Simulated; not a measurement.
# Simulated STM of Ta(100)-(2x1)-Ag, hollow site, part 2 of 3

What would an STM show on Ta(100)-(2x1)-Ag, hollow site at several biases?

Plane-wave DFT, LDA, built-in PAW (the session's first sound run).

So far, work function, upper face (eV): step 2 (relaxing the slab) 4.53.

## Step 3: Band densities for the images

This step: plane-wave DFT, LDA, built-in PAW; Tersoff-Hamann images.

In the Tersoff-Hamann model the current follows the density of the states between the Fermi level and the bias, at the tip's place. That density is a faint tail, so the mesh is dense, empty bands are added and converged tightly, and narrow windows give the spectrum.

Input file input.yaml:

```yaml
crystal:
  lattice:
    - [6.62, 0.0, 0.0]
    - [0.0, 3.31, 0.0]
    - [0.0, 0.0, 25.8203067968]
  atoms:
    - { symbol: Ta, position: [0.0, 0.0, 0.3291982573] }
    - { symbol: Ta, position: [0.5, 0.0, 0.3291982573] }
    - { symbol: Ta, position: [0.25, 0.5, 0.3932950944] }
    - { symbol: Ta, position: [0.75, 0.5, 0.3932950944] }
    - { symbol: Ta, position: [0.0017344791, 0.0, 0.4544495232] }
    - { symbol: Ta, position: [0.4982655209, 0.0, 0.4544495232] }
    - { symbol: Ta, position: [0.25, 0.5, 0.5184094737] }
    - { symbol: Ta, position: [0.75, 0.5, 0.5171858872] }
    - { symbol: Ta, position: [-0.0066433916, 0.0, 0.5721422603] }
    - { symbol: Ta, position: [0.5066433916, 0.0, 0.5721422603] }
    - { symbol: Ag, position: [0.25, 0.5, 0.6341143446] }
kpoints:
  mp_grid: { grid: [10, 18, 1] }
hamiltonian:
  xc: lda
scf:
  occupations: { method: fermi_dirac, width: 0.05 }
  convergence: { dr2_threshold: 1.0e-09 }
  n_extra_bands: 23
efield:
  axis: 3
  dipole_correction: true
  ramp_position: 0.97
  ramp_width: 0.06
output:
  band_densities:
    - { e_range: [-0.05, 0] }
    - { e_range: [-0.4, 0] }
    - { e_range: [-1.2, 0] }
    - { e_range: [0, 0.05] }
    - { e_range: [0, 0.4] }
    - { e_range: [0, 1.2] }
    - { e_range: [-2.0, -1.8] }
    - { e_range: [-1.8, -1.6] }
    - { e_range: [-1.6, -1.4] }
    - { e_range: [-1.4, -1.2] }
    - { e_range: [-1.2, -1.0] }
    - { e_range: [-1.0, -0.8] }
    - { e_range: [-0.8, -0.6] }
    - { e_range: [-0.6, -0.4] }
    - { e_range: [-0.4, -0.2] }
    - { e_range: [-0.2, 0.0] }
    - { e_range: [0.0, 0.2] }
    - { e_range: [0.2, 0.4] }
    - { e_range: [0.4, 0.6] }
    - { e_range: [0.6, 0.8] }
    - { e_range: [0.8, 1.0] }
    - { e_range: [1.0, 1.2] }
    - { e_range: [1.2, 1.4] }
    - { e_range: [1.4, 1.6] }
    - { e_range: [1.6, 1.8] }
    - { e_range: [1.8, 2.0] }
  band_residual_tolerance: 0.0001
  dos: { projected: true, e_range: [-5, 4] }
  write_potential: true
  write_density: true
  volumetric_format: npy
```

On the command line:

```bash
$ dft run input.yaml --threads 4 --pin off --max-ram 6144MiB --backend cpu --events-out ev --progress --plain --runs-dir out
```

Numbers of over 12 decimals in the logs are rounded to 6 here.

The program printed:

```text
[...]
Crystal: 11 atoms, lattice volume = 565.780 Å³
Basis set: ecut = 420 eV, 11107 PW (Γ)
Bands: 98, of which v1, the nominal top of the filled ones, is band 75 counted from 1 (74 counted from 0)
Symmetry: 4 space group operations
[...]
k-points: 60 of 180
[...]
SCF iter   1: F=—  HF=-104276.278520 eV  |F-HF|=—  |Δ(HF+E_count)|=         —  Δρ=8.21e-3  dr2=4.35e0  ethr=1.77e-3  p=-0.036 e·Å  D=-1.14e-2 V/Å  ΔV_dip=0.30 eV  dr2_dipole=1.73e-1  V_vac-E_F(+/−)=4.73/4.44 eV  ⟨swp⟩=9.3  Hψ=27982  notcnv=0  defer=252
[...]
SCF iter  11: F=-104276.066778 eV  HF=-104276.066778 eV  |F-HF|=4.37e-10  |Δ(HF+E_count)|=   2.37e-9  Δρ=2.22e-7  dr2=9.65e-10  ethr=1.00e-12  p=-0.036 e·Å  D=-1.16e-2 V/Å  ΔV_dip=0.30 eV  dr2_dipole=8.84e-14  V_vac-E_F(+/−)=4.52/4.22 eV  ⟨swp⟩=21.5  Hψ=26964  notcnv=0
SCF 1 converged in 11 iterations: F = -104276.066778 eV  dr2 = 9.65e-10
[...]
SCF converged after 11 iterations
Free energy (F): -104276.066778 eV
[...]
Internal energy: -104275.979105 eV  (E = F + TS)
E sigma→0 (E₀):  -104276.022942 eV
Entropy (-TS):   -0.087673 eV (-7.970 meV/atom)
Fermi energy:    3.705318 eV
Dipole field:    D = -0.011561 V/Å  (p = -0.036149 e·Å, saw-weighted, corrected)
Work function:   Φ+ = 4.5228 eV   Φ− = 4.2243 eV
[...]
--- Band table (eV; the first three rows and the last of 60) ---
  k-point 0: bands = [... 71 lower, 3.6661, 3.9968, 4.1537, 4.1568, 4.1571, 4.3419, 4.3450, 4.5990, ... 19 higher]
  k-point 1: bands = [... 71 lower, 3.6562, 3.7975, 4.1055, 4.1237, 4.1730, 4.2663, 4.2880, 4.5299, ... 19 higher]
  k-point 2: bands = [... 71 lower, 3.5444, 3.7041, 3.8363, 3.9951, 4.2226, 4.2759, 4.3483, 4.3951, ... 19 higher]
  k-point 59: bands = [... 71 lower, 3.1780, 3.1985, 3.5047, 3.5221, 3.8689, 3.9164, 4.1292, 4.3362, ... 19 higher]
--- Band densities, each state counted as filled ---
  window                                       electrons  max residual (eV)  cut levels
  e_range: [-0.05, 0]                           0.666667             5.3e-6           0
  e_range: [-0.4, 0]                            4.522222             5.3e-6           0
  e_range: [-1.2, 0]                           15.666667             5.3e-6           0
  e_range: [0, 0.05]                            0.400000             7.5e-6           0
  e_range: [0, 0.4]                             4.555556             4.7e-5           0
  e_range: [0, 1.2]                            14.588889             4.7e-5           0
  e_range: [-2, -1.8]                           1.700000             2.6e-6           0
  e_range: [-1.8, -1.6]                         2.566667             3.0e-6           0
  e_range: [-1.6, -1.4]                         3.700000             3.0e-6           0
  e_range: [-1.4, -1.2]                         3.344444             3.0e-6           0
  e_range: [-1.2, -1]                           3.155556             3.0e-6           0
  e_range: [-1, -0.8]                           2.666667             3.0e-6           0
  e_range: [-0.8, -0.6]                         2.800000             3.0e-6           0
  e_range: [-0.6, -0.4]                         2.522222             3.0e-6           0
  e_range: [-0.4, -0.2]                         2.211111             3.0e-6           0
  e_range: [-0.2, 0]                            2.311111             5.3e-6           0
  e_range: [0, 0.2]                             1.855556             3.7e-5           0
  e_range: [0.2, 0.4]                           2.700000             4.7e-5           0
  e_range: [0.4, 0.6]                           3.333333             4.7e-5           0
  e_range: [0.6, 0.8]                           2.655556             3.5e-5           0
  e_range: [0.8, 1]                             2.477778             3.3e-5           0
  e_range: [1, 1.2]                             1.566667             3.4e-5           0
  e_range: [1.2, 1.4]                           1.322222             3.2e-5           0
  e_range: [1.4, 1.6]                           1.600000             3.3e-5           0
  e_range: [1.6, 1.8]                           1.833333             3.3e-5           0
  e_range: [1.8, 2]                             1.844444             3.3e-5           0
```

Wall time 2.2 min (4 threads of Arm Neoverse V2, shared host); peak memory 3.7 GiB; 8.7 min of CPU time.

Reading the cycles: dr2 is the Hartree energy of the density residual (eV), the measure of convergence; HF is the Harris–Foulkes estimate of the energy, which meets the free energy F at convergence.

Numbers from this step:

| Property | Result |
| --- | --- |
| energy at zero smearing | -104276.0229 eV |
| work function, upper face | 4.523 eV |
| work function, lower face | 4.224 eV |
| dipole along the normal | -0.03615 e·Å |
| decay constant at -0.05 V | 1.151 Å⁻¹ |
| decay constant at -0.4 V | 1.157 Å⁻¹ |
| decay constant at -1.2 V | 1.174 Å⁻¹ |
| decay constant at +0.05 V | 1.161 Å⁻¹ |
| decay constant at +0.4 V | 1.147 Å⁻¹ |
| decay constant at +1.2 V | 1.106 Å⁻¹ |
| step between the vacuum levels | 0.2985 eV |

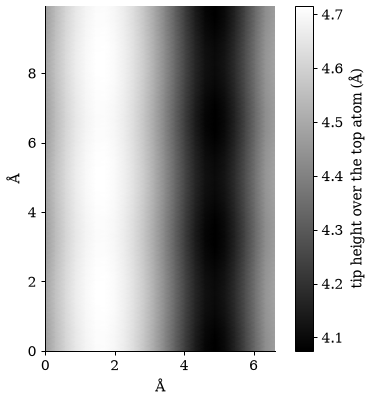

Tip height over the top atom over a1 and a2. Constant current at the density 4.409e-06 e/Å^3, sample bias +0.4 V. The cell is repeated, with its origin at the lower left corner.

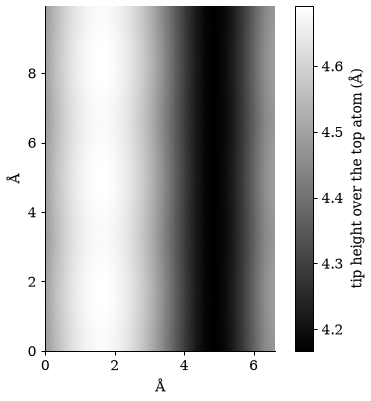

Tip height over the top atom over a1 and a2. Constant current at the density 1.179e-05 e/Å^3, sample bias +1.2 V. The cell is repeated, with its origin at the lower left corner.

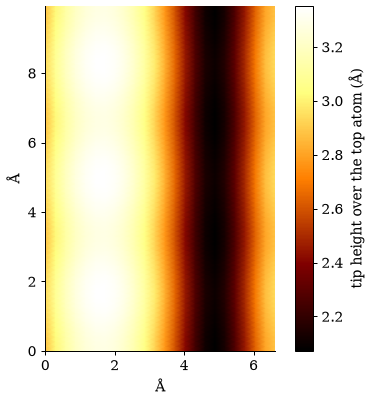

Tip height over the top atom over a1 and a2. Constant current at the density 4.122e-05 e/Å^3, sample bias -0.05 V. The cell is repeated, with its origin at the lower left corner.

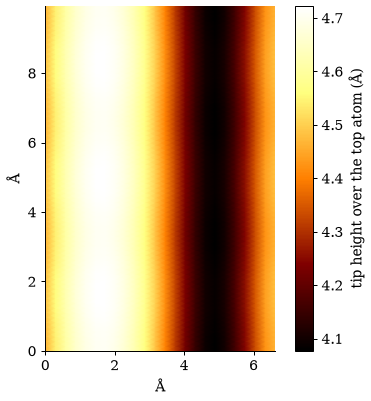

Tip height over the top atom over a1 and a2. Constant current at the density 6.956e-06 e/Å^3, sample bias -1.2 V. The cell is repeated, with its origin at the lower left corner.

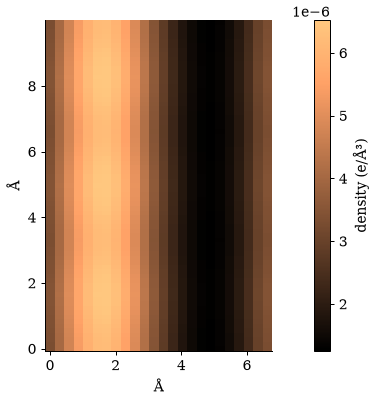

Density over a1 and a2. Constant height 4.5 Å over the top atom, sample bias -0.4 V. The cell is repeated, with its origin at the lower left corner.

The local density of states 4 A over the top atom by energy, zero at the Fermi level; values in e/(Å³ eV):

```csv
energy (eV),mean over the cell,over Ag (atom 11),over Ta (atom 9)
-1.90,5.0e-7,1.2e-6,3.6e-7
-1.70,5.1e-6,1.2e-5,4.1e-6
-1.50,1.1e-5,2.4e-5,9.5e-6
-1.30,6.8e-6,1.4e-5,5.7e-6
-1.10,7.8e-6,1.6e-5,6.7e-6
-0.90,1.8e-5,3.4e-5,1.6e-5
-0.70,1.5e-5,2.6e-5,1.3e-5
-0.50,1.5e-5,2.4e-5,1.5e-5
-0.30,6.6e-6,1.1e-5,5.9e-6
-0.10,5.1e-5,1.0e-4,4.5e-5
-0.03,8.6e-5,1.7e-4,7.6e-5
0.03,3.1e-5,6.4e-5,2.8e-5
0.10,3.5e-5,6.5e-5,3.2e-5
0.30,3.5e-5,6.0e-5,3.2e-5
0.50,2.8e-5,3.4e-5,2.8e-5
0.70,1.7e-5,2.1e-5,1.8e-5
0.90,2.9e-5,4.5e-5,2.9e-5
1.10,3.4e-5,6.7e-5,3.1e-5
1.30,5.6e-5,1.1e-4,5.6e-5
1.50,3.4e-5,5.0e-5,3.4e-5
1.70,5.8e-5,9.3e-5,5.7e-5
1.90,3.2e-5,5.6e-5,3.2e-5
```

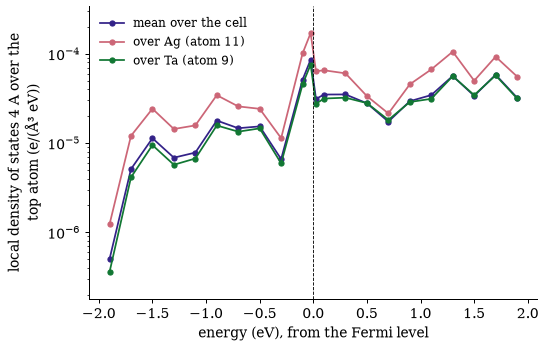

Local density of states 4 A over the top atom, plotted against energy.

States from 0 to 0.05 eV. Table of planar mean of the window's density by height over the top atom:

```csv
height over the top atom (Å),planar mean of the window's density (e/Å³)
1.50,3.2e-4
1.75,2.0e-4
2.00,1.3e-4
2.25,7.7e-5
2.50,4.6e-5
2.75,2.7e-5
3.00,1.5e-5
3.25,8.8e-6
3.50,5.0e-6
3.75,2.8e-6
4.00,1.6e-6
4.25,8.7e-7
4.50,4.8e-7
4.75,2.7e-7
5.00,1.5e-7
5.25,8.2e-8
5.50,4.5e-8
5.75,2.5e-8
6.00,1.4e-8
6.25,7.6e-9
6.50,4.2e-9
6.75,2.3e-9
7.00,1.3e-9
7.25,7.0e-10
```

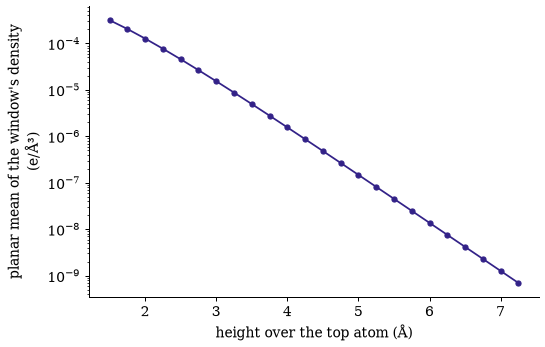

Planar mean of the window's density, plotted against height over the top atom.

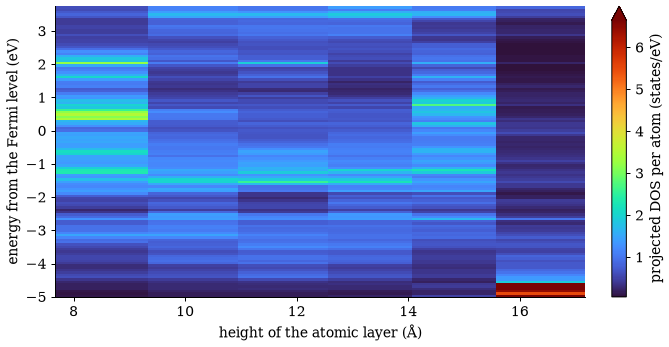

Projected DOS per atom over height of the atomic layer and energy from the Fermi level. Layers: Ta2 Ta2 Ta2 Ta2 Ta2 Ag from below.

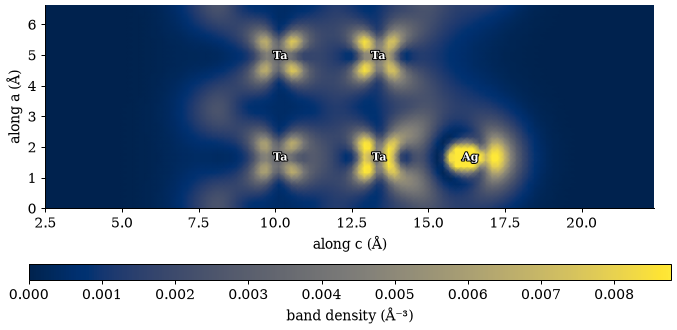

Band density in the ca plane at fractional y = 0.500, with atoms of Ta and Ag within 0.2 Å of it. The far vacuum is left out of the map.

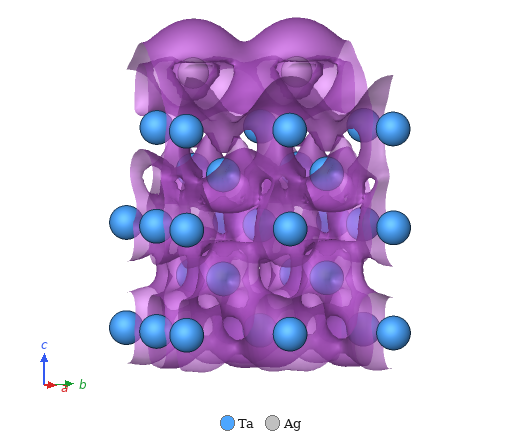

Surface of band density = 0.0023 Å⁻³, which holds about 70 % of the integral of its size. 1×2×1 cells are drawn.

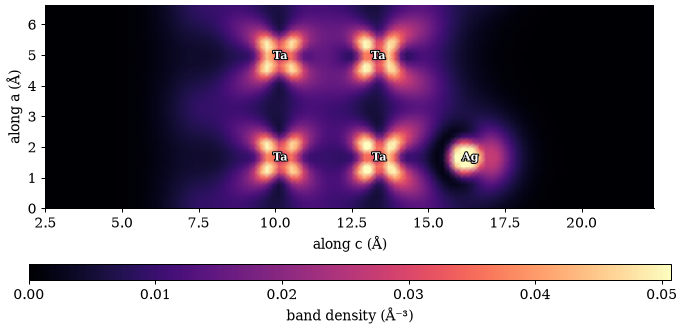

Band density in the ca plane at fractional y = 0.500, with atoms of Ta and Ag within 0.2 Å of it. The far vacuum is left out of the map.

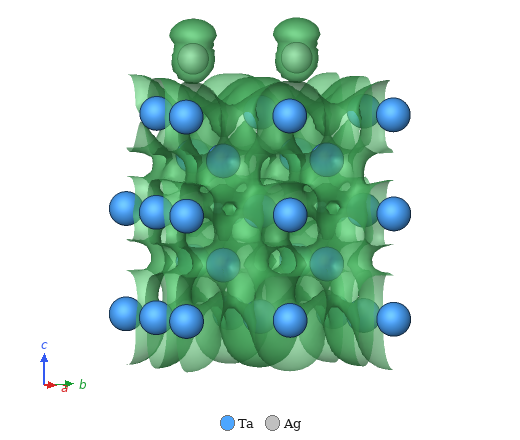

Surface of band density = 0.016 Å⁻³, which holds about 70 % of the integral of its size. 1×2×1 cells are drawn.

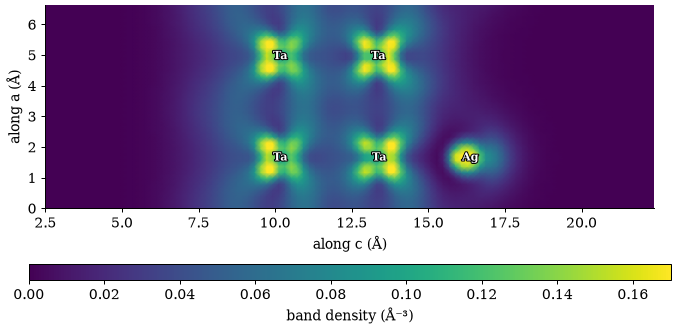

Band density in the ca plane at fractional y = 0.500, with atoms of Ta and Ag within 0.2 Å of it. The far vacuum is left out of the map.

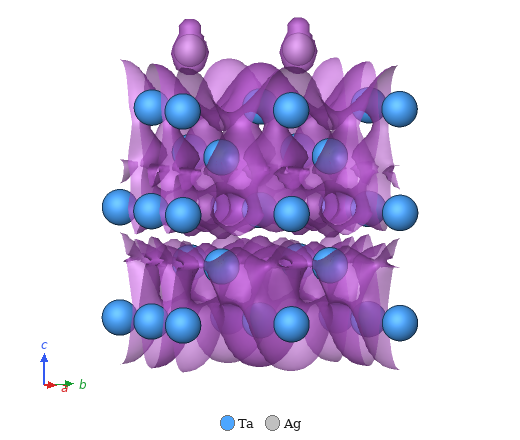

Surface of band density = 0.062 Å⁻³, which holds about 70 % of the integral of its size. 1×2×1 cells are drawn.

By hand: a state at energy E under a flat barrier decays with κ = 0.512 √(barrier in eV) Å⁻¹. For the window at +0.05 V the mean barrier is 4.52 − (+0.03) = 4.50 eV, so κ = 1.09 Å⁻¹ for states at the zone centre; the fit gives 1.16 Å⁻¹. It is larger, as for states with momentum along the surface, which decay faster.

Over the biases and setpoints the corrugation runs from 0.52 to 1.6 Å.

(Continued in part 3 of 3.)

[Logs are printed without paths, hosts, clocks, repeated set-up lines and the standing remarks that a program may print on its own settings, such as how far it seeks lower states.]

[Hosts, paths, dates, database ids (printed as entryN), source tags and the programs' standing remarks are cut or masked in the printed files.]
